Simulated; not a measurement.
GeH5ClO: molecular dynamics (part 1 of 5)

GeH5ClO, computed with RKS r2SCANh-D4/def2-SVP.

It belongs to a series of runs on one base structure; here: dynamics from the highest image of the converged band. Figures and captions count atoms from 1; the log counts them from 0 in places.

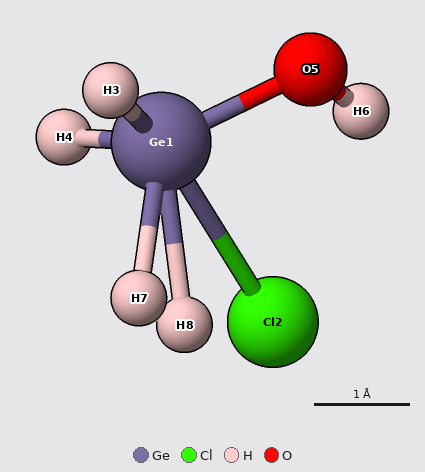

The starting structure (ball-and-stick view, seen at a tilt; atoms are numbered from 1 in the order of the input). Sticks mark near contacts.

Key numbers:

```json
{"quantity": "outcome", "value": "finished"}
{"quantity": "mean temperature over the second half", "value": "1810 K"}
{"quantity": "trajectory", "value": "200 steps, 100 fs"}
{"quantity": "ensemble", "value": "nve"}
{"quantity": "temperature in the input", "value": "100.0 K"}
{"quantity": "time step", "value": "0.5 fs"}
{"quantity": "potential energy (last step)", "value": "−71154.1495 eV"}
{"quantity": "mean-field energy (last step)", "value": "−71154.1234 eV"}
{"quantity": "largest force (length of the vector) (last step)", "value": "2.783 eV/Å"}
{"quantity": "hardware", "value": "2 threads of AMD EPYC (Zen 5), 32 GiB of memory available, shared host"}
{"quantity": "wall time", "value": "3.4 min (CPU time 6.5 min)"}
{"quantity": "peak memory", "value": "0.22 GiB"}
```

Remarks:

So short a trajectory is not equilibrated.

Input file:
```yaml
crystal:
  periodic: [false, false, false]
  atoms:
    - { symbol: Ge, position_ang: [0.085651, -0.271231, -0.110131] }
    - { symbol: Cl, position_ang: [-0.754046, -0.902038, 2.312964] }
    - { symbol: H, position_ang: [1.132737, -0.354933, -1.232615] }
    - { symbol: H, position_ang: [-0.310109, 1.154326, 0.244141] }
    - { symbol: O, position_ang: [-1.044848, -1.505965, -0.618974] }
    - { symbol: H, position_ang: [-1.633984, -1.712885, 0.122698] }
    - { symbol: H, position_ang: [1.523027, -0.675915, 0.976373] }
    - { symbol: H, position_ang: [0.886572, -0.81306, 1.573342] }
basis:
  gaussian: { orbitals: def2-SVP }
hamiltonian:
  xc: r2scanh
  dispersion: d4
md:
  timestep: 0.5
  n_steps: 200
  ensemble: nve
  temperature: 100.0
  initial_velocities: maxwell_boltzmann
  seed: 6576
```

Command:
```bash
dft run input.yaml --threads 2 --pin off --max-ram 3072MiB --backend cpu --events-out ev --progress --plain --runs-dir out
```

What the program printed:
```
Engine: dft, x86_64-unknown-linux-gnu
Functional definition: r2SCANh
  parameter a = 0.1
  parameter k0 = 0.174
  parameter k1 = 0.065
  parameter a1 = 4.9479
  exchange = (1 - a)*r2scan_x(k0 = k0, k1 = k1, a1 = a1) + a*exact_x
  correlation = r2scan_c
926 factors; integrals over basis functions are off by at most 3.2e-4 eV
mean field evaluation 1: about -71148.8666 eV, gradient 5.0e1 eV
mean field evaluation 2: about -71123.2675 eV, gradient 1.2e2 eV
mean field evaluation 4: about -71153.1305 eV, gradient 6.5e0 eV
mean field evaluation 8: about -71153.2261 eV, gradient 4.7e-2 eV
mean field evaluation 16: about -71153.2261 eV, gradient 3.2e-5 eV
mean field -71153.22609001 eV, -2614.8328294190 hartree, gradient 3.2e-5 eV, S^2 0.000000; 0 other end points of the search recorded, 0 dependent functions left out
the calculation of the forces begins
reference -71153.22609772 eV, -2614.8328297022 hartree; 31, 31 occupied and 58, 58 virtual orbitals, 926 factors
md step     0: t =     0.00 fs  T =   100.0 K  F+E_penalty+E_count = -71153.26236905 eV  E_kin = 0.077556 eV  conserved = -71153.18481305 eV  (25 SCF iters)
these checks for a lower state are left out or cut short: starts, cluster_reference, orbital_swaps, neighbouring_geometries, increment
926 factors; integrals over basis functions are off by at most 3.2e-4 eV
mean field -71153.22572957 eV, -2614.8328161730 hartree, gradient 1.2e-5 eV, S^2 0.000000; 0 other end points of the search recorded, 0 dependent functions left out
the calculation of the forces begins
reference -71153.22573728 eV, -2614.8328164563 hartree; 31, 31 occupied and 58, 58 virtual orbitals, 926 factors
md step     1: t =     0.50 fs  T =    99.5 K  F+E_penalty+E_count = -71153.26199354 eV  E_kin = 0.077184 eV  conserved = -71153.18480956 eV  (24 SCF iters)
[... from here on the SCF iterations and repeated set-up lines of each step are left out, up to the last step ...]
md step     2: t =     1.00 fs  T =    98.1 K  F+E_penalty+E_count = -71153.26091960 eV  E_kin = 0.076121 eV  conserved = -71153.18479900 eV  (24 SCF iters)
md step     3: t =     1.50 fs  T =    96.1 K  F+E_penalty+E_count = -71153.25931645 eV  E_kin = 0.074533 eV  conserved = -71153.18478323 eV  (25 SCF iters)
md step     4: t =     2.00 fs  T =    93.7 K  F+E_penalty+E_count = -71153.25743641 eV  E_kin = 0.072672 eV  conserved = -71153.18476468 eV  (25 SCF iters)
md step     5: t =     2.50 fs  T =    91.3 K  F+E_penalty+E_count = -71153.25557564 eV  E_kin = 0.070829 eV  conserved = -71153.18474614 eV  (24 SCF iters)
md step     6: t =     3.00 fs  T =    89.4 K  F+E_penalty+E_count = -71153.25403097 eV  E_kin = 0.069301 eV  conserved = -71153.18472993 eV  (24 SCF iters)
md step     7: t =     3.50 fs  T =    88.1 K  F+E_penalty+E_count = -71153.25306110 eV  E_kin = 0.068343 eV  conserved = -71153.18471839 eV  (24 SCF iters)
md step     8: t =     4.00 fs  T =    87.9 K  F+E_penalty+E_count = -71153.25285388 eV  E_kin = 0.068142 eV  conserved = -71153.18471227 eV  (24 SCF iters)
md step     9: t =     4.50 fs  T =    88.7 K  F+E_penalty+E_count = -71153.25350878 eV  E_kin = 0.068797 eV  conserved = -71153.18471201 eV  (24 SCF iters)
md step    10: t =     5.00 fs  T =    90.7 K  F+E_penalty+E_count = -71153.25503131 eV  E_kin = 0.070314 eV  conserved = -71153.18471685 eV  (24 SCF iters)
md step    11: t =     5.50 fs  T =    93.6 K  F+E_penalty+E_count = -71153.25734358 eV  E_kin = 0.072618 eV  conserved = -71153.18472570 eV  (24 SCF iters)
md step    12: t =     6.00 fs  T =    97.4 K  F+E_penalty+E_count = -71153.26030614 eV  E_kin = 0.075570 eV  conserved = -71153.18473642 eV  (24 SCF iters)
md step    13: t =     6.50 fs  T =   101.9 K  F+E_penalty+E_count = -71153.26375075 eV  E_kin = 0.079004 eV  conserved = -71153.18474674 eV  (24 SCF iters)
md step    14: t =     7.00 fs  T =   106.7 K  F+E_penalty+E_count = -71153.26751731 eV  E_kin = 0.082763 eV  conserved = -71153.18475424 eV  (25 SCF iters)
md step    15: t =     7.50 fs  T =   111.8 K  F+E_penalty+E_count = -71153.27149100 eV  E_kin = 0.086734 eV  conserved = -71153.18475708 eV  (24 SCF iters)
md step    16: t =     8.00 fs  T =   117.2 K  F+E_penalty+E_count = -71153.27563259 eV  E_kin = 0.090879 eV  conserved = -71153.18475401 eV  (23 SCF iters)
md step    17: t =     8.50 fs  T =   122.8 K  F+E_penalty+E_count = -71153.27999774 eV  E_kin = 0.095253 eV  conserved = -71153.18474476 eV  (23 SCF iters)
md step    18: t =     9.00 fs  T =   129.0 K  F+E_penalty+E_count = -71153.28474116 eV  E_kin = 0.100011 eV  conserved = -71153.18473033 eV  (23 SCF iters)
md step    19: t =     9.50 fs  T =   135.9 K  F+E_penalty+E_count = -71153.29010334 eV  E_kin = 0.105391 eV  conserved = -71153.18471251 eV  (23 SCF iters)
md step    20: t =    10.00 fs  T =   144.0 K  F+E_penalty+E_count = -71153.29638239 eV  E_kin = 0.111689 eV  conserved = -71153.18469363 eV  (27 SCF iters)
md step    21: t =    10.50 fs  T =   153.7 K  F+E_penalty+E_count = -71153.30389551 eV  E_kin = 0.119219 eV  conserved = -71153.18467648 eV  (24 SCF iters)
md step    22: t =    11.00 fs  T =   165.4 K  F+E_penalty+E_count = -71153.31293607 eV  E_kin = 0.128273 eV  conserved = -71153.18466357 eV  (24 SCF iters)
md step    23: t =    11.50 fs  T =   179.3 K  F+E_penalty+E_count = -71153.32373451 eV  E_kin = 0.139078 eV  conserved = -71153.18465665 eV  (24 SCF iters)
md step    24: t =    12.00 fs  T =   195.7 K  F+E_penalty+E_count = -71153.33642899 eV  E_kin = 0.151772 eV  conserved = -71153.18465681 eV  (24 SCF iters)
md step    25: t =    12.50 fs  T =   214.5 K  F+E_penalty+E_count = -71153.35104817 eV  E_kin = 0.166384 eV  conserved = -71153.18466414 eV  (24 SCF iters)
md step    26: t =    13.00 fs  T =   235.7 K  F+E_penalty+E_count = -71153.36750756 eV  E_kin = 0.182830 eV  conserved = -71153.18467800 eV  (24 SCF iters)
md step    27: t =    13.50 fs  T =   259.1 K  F+E_penalty+E_count = -71153.38561833 eV  E_kin = 0.200922 eV  conserved = -71153.18469681 eV  (24 SCF iters)
md step    28: t =    14.00 fs  T =   284.2 K  F+E_penalty+E_count = -71153.40511048 eV  E_kin = 0.220392 eV  conserved = -71153.18471812 eV  (25 SCF iters)
md step    29: t =    14.50 fs  T =   310.7 K  F+E_penalty+E_count = -71153.42567112 eV  E_kin = 0.240932 eV  conserved = -71153.18473879 eV  (25 SCF iters)
md step    30: t =    15.00 fs  T =   338.1 K  F+E_penalty+E_count = -71153.44699659 eV  E_kin = 0.262242 eV  conserved = -71153.18475500 eV  (25 SCF iters)
md step    31: t =    15.50 fs  T =   366.3 K  F+E_penalty+E_count = -71153.46885164 eV  E_kin = 0.284088 eV  conserved = -71153.18476354 eV  (25 SCF iters)
md step    32: t =    16.00 fs  T =   395.0 K  F+E_penalty+E_count = -71153.49111922 eV  E_kin = 0.306356 eV  conserved = -71153.18476328 eV  (25 SCF iters)
md step    33: t =    16.50 fs  T =   424.3 K  F+E_penalty+E_count = -71153.51382217 eV  E_kin = 0.329067 eV  conserved = -71153.18475509 eV  (25 SCF iters)
md step    34: t =    17.00 fs  T =   454.3 K  F+E_penalty+E_count = -71153.53710935 eV  E_kin = 0.352367 eV  conserved = -71153.18474201 eV  (25 SCF iters)
md step    35: t =    17.50 fs  T =   485.4 K  F+E_penalty+E_count = -71153.56120833 eV  E_kin = 0.376480 eV  conserved = -71153.18472810 eV  (25 SCF iters)
md step    36: t =    18.00 fs  T =   517.9 K  F+E_penalty+E_count = -71153.58636119 eV  E_kin = 0.401644 eV  conserved = -71153.18471716 eV  (25 SCF iters)
md step    37: t =    18.50 fs  T =   551.9 K  F+E_penalty+E_count = -71153.61276337 eV  E_kin = 0.428051 eV  conserved = -71153.18471197 eV  (25 SCF iters)
md step    38: t =    19.00 fs  T =   587.7 K  F+E_penalty+E_count = -71153.64052379 eV  E_kin = 0.455811 eV  conserved = -71153.18471259 eV  (25 SCF iters)
md step    39: t =    19.50 fs  T =   625.3 K  F+E_penalty+E_count = -71153.66966073 eV  E_kin = 0.484944 eV  conserved = -71153.18471718 eV  (25 SCF iters)
md step    40: t =    20.00 fs  T =   664.6 K  F+E_penalty+E_count = -71153.70012626 eV  E_kin = 0.515403 eV  conserved = -71153.18472373 eV  (25 SCF iters, 3 dispersion substeps)
md step    41: t =    20.50 fs  T =   705.4 K  F+E_penalty+E_count = -71153.73183505 eV  E_kin = 0.547103 eV  conserved = -71153.18473164 eV  (25 SCF iters, 3 dispersion substeps)
md step    42: t =    21.00 fs  T =   747.8 K  F+E_penalty+E_count = -71153.76467594 eV  E_kin = 0.579934 eV  conserved = -71153.18474147 eV  (26 SCF iters, 3 dispersion substeps)
md step    43: t =    21.50 fs  T =   791.4 K  F+E_penalty+E_count = -71153.79850478 eV  E_kin = 0.613751 eV  conserved = -71153.18475356 eV  (25 SCF iters, 3 dispersion substeps)
md step    44: t =    22.00 fs  T =   836.0 K  F+E_penalty+E_count = -71153.83313337 eV  E_kin = 0.648366 eV  conserved = -71153.18476778 eV  (25 SCF iters, 3 dispersion substeps)
md step    45: t =    22.50 fs  T =   881.4 K  F+E_penalty+E_count = -71153.86832886 eV  E_kin = 0.683546 eV  conserved = -71153.18478335 eV  (25 SCF iters, 3 dispersion substeps)
md step    46: t =    23.00 fs  T =   927.1 K  F+E_penalty+E_count = -71153.90383548 eV  E_kin = 0.719040 eV  conserved = -71153.18479594 eV  (25 SCF iters, 3 dispersion substeps)
md step    47: t =    23.50 fs  T =   973.0 K  F+E_penalty+E_count = -71153.93944202 eV  E_kin = 0.754641 eV  conserved = -71153.18480063 eV  (25 SCF iters, 3 dispersion substeps)
md step    48: t =    24.00 fs  T =  1019.0 K  F+E_penalty+E_count = -71153.97505551 eV  E_kin = 0.790258 eV  conserved = -71153.18479763 eV  (25 SCF iters, 3 dispersion substeps)
md step    49: t =    24.50 fs  T =  1065.0 K  F+E_penalty+E_count = -71154.01072309 eV  E_kin = 0.825939 eV  conserved = -71153.18478455 eV  (25 SCF iters, 3 dispersion substeps)
md step    50: t =    25.00 fs  T =  1111.3 K  F+E_penalty+E_count = -71154.04663668 eV  E_kin = 0.861869 eV  conserved = -71153.18476751 eV  (25 SCF iters, 3 dispersion substeps)
md step    51: t =    25.50 fs  T =  1158.3 K  F+E_penalty+E_count = -71154.08305657 eV  E_kin = 0.898305 eV  conserved = -71153.18475192 eV  (25 SCF iters, 3 dispersion substeps)
md step    52: t =    26.00 fs  T =  1206.2 K  F+E_penalty+E_count = -71154.12021976 eV  E_kin = 0.935477 eV  conserved = -71153.18474279 eV  (25 SCF iters, 3 dispersion substeps)
md step    53: t =    26.50 fs  T =  1255.2 K  F+E_penalty+E_count = -71154.15825962 eV  E_kin = 0.973514 eV  conserved = -71153.18474569 eV  (25 SCF iters, 3 dispersion substeps)
md step    54: t =    27.00 fs  T =  1305.4 K  F+E_penalty+E_count = -71154.19714603 eV  E_kin = 1.012390 eV  conserved = -71153.18475556 eV  (25 SCF iters, 3 dispersion substeps)
md step    55: t =    27.50 fs  T =  1356.4 K  F+E_penalty+E_count = -71154.23672883 eV  E_kin = 1.051956 eV  conserved = -71153.18477276 eV  (25 SCF iters, 3 dispersion substeps)
md step    56: t =    28.00 fs  T =  1408.0 K  F+E_penalty+E_count = -71154.27677208 eV  E_kin = 1.091984 eV  conserved = -71153.18478798 eV  (25 SCF iters, 3 dispersion substeps)
md step    57: t =    28.50 fs  T =  1459.9 K  F+E_penalty+E_count = -71154.31703440 eV  E_kin = 1.132225 eV  conserved = -71153.18480944 eV  (25 SCF iters, 3 dispersion substeps)
md step    58: t =    29.00 fs  T =  1511.7 K  F+E_penalty+E_count = -71154.35721320 eV  E_kin = 1.172382 eV  conserved = -71153.18483094 eV  (25 SCF iters, 3 dispersion substeps)
md step    59: t =    29.50 fs  T =  1562.9 K  F+E_penalty+E_count = -71154.39699907 eV  E_kin = 1.212146 eV  conserved = -71153.18485343 eV  (25 SCF iters, 3 dispersion substeps)
md step    60: t =    30.00 fs  T =  1613.3 K  F+E_penalty+E_count = -71154.43607046 eV  E_kin = 1.251186 eV  conserved = -71153.18488431 eV  (25 SCF iters, 3 dispersion substeps)
md step    61: t =    30.50 fs  T =  1662.2 K  F+E_penalty+E_count = -71154.47406379 eV  E_kin = 1.289168 eV  conserved = -71153.18489618 eV  (25 SCF iters, 3 dispersion substeps)
md step    62: t =    31.00 fs  T =  1709.6 K  F+E_penalty+E_count = -71154.51077398 eV  E_kin = 1.325862 eV  conserved = -71153.18491169 eV  (25 SCF iters, 3 dispersion substeps)
md step    63: t =    31.50 fs  T =  1755.1 K  F+E_penalty+E_count = -71154.54607369 eV  E_kin = 1.361165 eV  conserved = -71153.18490878 eV  (26 SCF iters, 3 dispersion substeps)
md step    64: t =    32.00 fs  T =  1798.9 K  F+E_penalty+E_count = -71154.58006553 eV  E_kin = 1.395168 eV  conserved = -71153.18489796 eV  (25 SCF iters, 3 dispersion substeps)
md step    65: t =    32.50 fs  T =  1841.4 K  F+E_penalty+E_count = -71154.61297731 eV  E_kin = 1.428095 eV  conserved = -71153.18488199 eV  (25 SCF iters, 3 dispersion substeps)
md step    66: t =    33.00 fs  T =  1882.8 K  F+E_penalty+E_count = -71154.64509045 eV  E_kin = 1.460226 eV  conserved = -71153.18486469 eV  (25 SCF iters, 3 dispersion substeps)
md step    67: t =    33.50 fs  T =  1923.5 K  F+E_penalty+E_count = -71154.67668099 eV  E_kin = 1.491817 eV  conserved = -71153.18486351 eV  (25 SCF iters, 3 dispersion substeps)
md step    68: t =    34.00 fs  T =  1963.7 K  F+E_penalty+E_count = -71154.70785468 eV  E_kin = 1.522988 eV  conserved = -71153.18486712 eV  (25 SCF iters, 3 dispersion substeps)
md step    69: t =    34.50 fs  T =  2003.4 K  F+E_penalty+E_count = -71154.73861756 eV  E_kin = 1.553747 eV  conserved = -71153.18487103 eV  (25 SCF iters, 3 dispersion substeps)
md step    70: t =    35.00 fs  T =  2042.4 K  F+E_penalty+E_count = -71154.76888680 eV  E_kin = 1.584000 eV  conserved = -71153.18488699 eV  (25 SCF iters, 3 dispersion substeps)
md step    71: t =    35.50 fs  T =  2080.5 K  F+E_penalty+E_count = -71154.79847084 eV  E_kin = 1.613574 eV  conserved = -71153.18489677 eV  (25 SCF iters, 3 dispersion substeps)
md step    72: t =    36.00 fs  T =  2117.5 K  F+E_penalty+E_count = -71154.82718662 eV  E_kin = 1.642274 eV  conserved = -71153.18491263 eV  (25 SCF iters, 3 dispersion substeps)
md step    73: t =    36.50 fs  T =  2153.1 K  F+E_penalty+E_count = -71154.85479838 eV  E_kin = 1.669869 eV  conserved = -71153.18492963 eV  (25 SCF iters, 3 dispersion substeps)
md step    74: t =    37.00 fs  T =  2186.9 K  F+E_penalty+E_count = -71154.88101398 eV  E_kin = 1.696058 eV  conserved = -71153.18495618 eV  (25 SCF iters, 3 dispersion substeps)
md step    75: t =    37.50 fs  T =  2218.3 K  F+E_penalty+E_count = -71154.90543454 eV  E_kin = 1.720452 eV  conserved = -71153.18498258 eV  (29 SCF iters, 3 dispersion substeps)
md step    76: t =    38.00 fs  T =  2246.9 K  F+E_penalty+E_count = -71154.92761552 eV  E_kin = 1.742605 eV  conserved = -71153.18501095 eV  (29 SCF iters, 3 dispersion substeps)
md step    77: t =    38.50 fs  T =  2272.0 K  F+E_penalty+E_count = -71154.94711895 eV  E_kin = 1.762089 eV  conserved = -71153.18502959 eV  (29 SCF iters, 3 dispersion substeps)
md step    78: t =    39.00 fs  T =  2293.3 K  F+E_penalty+E_count = -71154.96363842 eV  E_kin = 1.778600 eV  conserved = -71153.18503803 eV  (29 SCF iters, 3 dispersion substeps)
md step    79: t =    39.50 fs  T =  2310.6 K  F+E_penalty+E_count = -71154.97703980 eV  E_kin = 1.792005 eV  conserved = -71153.18503511 eV  (29 SCF iters, 3 dispersion substeps)
md step    80: t =    40.00 fs  T =  2323.9 K  F+E_penalty+E_count = -71154.98736400 eV  E_kin = 1.802341 eV  conserved = -71153.18502341 eV  (29 SCF iters, 3 dispersion substeps)
md step    81: t =    40.50 fs  T =  2333.5 K  F+E_penalty+E_count = -71154.99477740 eV  E_kin = 1.809766 eV  conserved = -71153.18501186 eV  (29 SCF iters, 3 dispersion substeps)
md step    82: t =    41.00 fs  T =  2339.6 K  F+E_penalty+E_count = -71154.99946832 eV  E_kin = 1.814465 eV  conserved = -71153.18500330 eV  (29 SCF iters, 3 dispersion substeps)
md step    83: t =    41.50 fs  T =  2342.3 K  F+E_penalty+E_count = -71155.00157877 eV  E_kin = 1.816578 eV  conserved = -71153.18500097 eV  (25 SCF iters, 3 dispersion substeps)
md step    84: t =    42.00 fs  T =  2341.8 K  F+E_penalty+E_count = -71155.00117314 eV  E_kin = 1.816171 eV  conserved = -71153.18500251 eV  (29 SCF iters, 3 dispersion substeps)
md step    85: t =    42.50 fs  T =  2338.0 K  F+E_penalty+E_count = -71154.99825989 eV  E_kin = 1.813253 eV  conserved = -71153.18500700 eV  (29 SCF iters, 3 dispersion substeps)
md step    86: t =    43.00 fs  T =  2331.0 K  F+E_penalty+E_count = -71154.99282087 eV  E_kin = 1.807810 eV  conserved = -71153.18501070 eV  (29 SCF iters, 3 dispersion substeps)
md step    87: t =    43.50 fs  T =  2320.7 K  F+E_penalty+E_count = -71154.98484697 eV  E_kin = 1.799832 eV  conserved = -71153.18501452 eV  (29 SCF iters, 3 dispersion substeps)
md step    88: t =    44.00 fs  T =  2307.1 K  F+E_penalty+E_count = -71154.97432978 eV  E_kin = 1.789309 eV  conserved = -71153.18502028 eV  (29 SCF iters, 3 dispersion substeps)
md step    89: t =    44.50 fs  T =  2290.2 K  F+E_penalty+E_count = -71154.96123338 eV  E_kin = 1.776203 eV  conserved = -71153.18503010 eV  (29 SCF iters, 3 dispersion substeps)
md step    90: t =    45.00 fs  T =  2269.9 K  F+E_penalty+E_count = -71154.94547092 eV  E_kin = 1.760429 eV  conserved = -71153.18504173 eV  (29 SCF iters, 3 dispersion substeps)
md step    91: t =    45.50 fs  T =  2246.0 K  F+E_penalty+E_count = -71154.92693641 eV  E_kin = 1.741888 eV  conserved = -71153.18504854 eV  (29 SCF iters, 3 dispersion substeps)
md step    92: t =    46.00 fs  T =  2218.5 K  F+E_penalty+E_count = -71154.90558971 eV  E_kin = 1.720543 eV  conserved = -71153.18504688 eV  (30 SCF iters, 3 dispersion substeps)
md step    93: t =    46.50 fs  T =  2187.4 K  F+E_penalty+E_count = -71154.88152204 eV  E_kin = 1.696488 eV  conserved = -71153.18503428 eV  (30 SCF iters, 3 dispersion substeps)
md step    94: t =    47.00 fs  T =  2153.3 K  F+E_penalty+E_count = -71154.85499566 eV  E_kin = 1.669984 eV  conserved = -71153.18501202 eV  (30 SCF iters, 3 dispersion substeps)
md step    95: t =    47.50 fs  T =  2116.5 K  F+E_penalty+E_count = -71154.82642712 eV  E_kin = 1.641444 eV  conserved = -71153.18498271 eV  (30 SCF iters, 3 dispersion substeps)
md step    96: t =    48.00 fs  T =  2077.7 K  F+E_penalty+E_count = -71154.79632125 eV  E_kin = 1.611365 eV  conserved = -71153.18495578 eV  (30 SCF iters, 3 dispersion substeps)
md step    97: t =    48.50 fs  T =  2037.5 K  F+E_penalty+E_count = -71154.76516578 eV  E_kin = 1.580235 eV  conserved = -71153.18493105 eV  (30 SCF iters, 3 dispersion substeps)
md step    98: t =    49.00 fs  T =  1996.6 K  F+E_penalty+E_count = -71154.73338696 eV  E_kin = 1.548473 eV  conserved = -71153.18491419 eV  (30 SCF iters, 3 dispersion substeps)
md step    99: t =    49.50 fs  T =  1955.3 K  F+E_penalty+E_count = -71154.70131720 eV  E_kin = 1.516418 eV  conserved = -71153.18489908 eV  (30 SCF iters, 3 dispersion substeps)
md step   100: t =    50.00 fs  T =  1913.9 K  F+E_penalty+E_count = -71154.66923985 eV  E_kin = 1.484356 eV  conserved = -71153.18488369 eV  (25 SCF iters, 3 dispersion substeps)
md step   101: t =    50.50 fs  T =  1872.9 K  F+E_penalty+E_count = -71154.63743488 eV  E_kin = 1.452568 eV  conserved = -71153.18486709 eV  (28 SCF iters, 3 dispersion substeps)
md step   102: t =    51.00 fs  T =  1832.7 K  F+E_penalty+E_count = -71154.60620363 eV  E_kin = 1.421355 eV  conserved = -71153.18484886 eV  (26 SCF iters, 3 dispersion substeps)
md step   103: t =    51.50 fs  T =  1793.6 K  F+E_penalty+E_count = -71154.57585403 eV  E_kin = 1.391021 eV  conserved = -71153.18483270 eV  (26 SCF iters, 3 dispersion substeps)
```
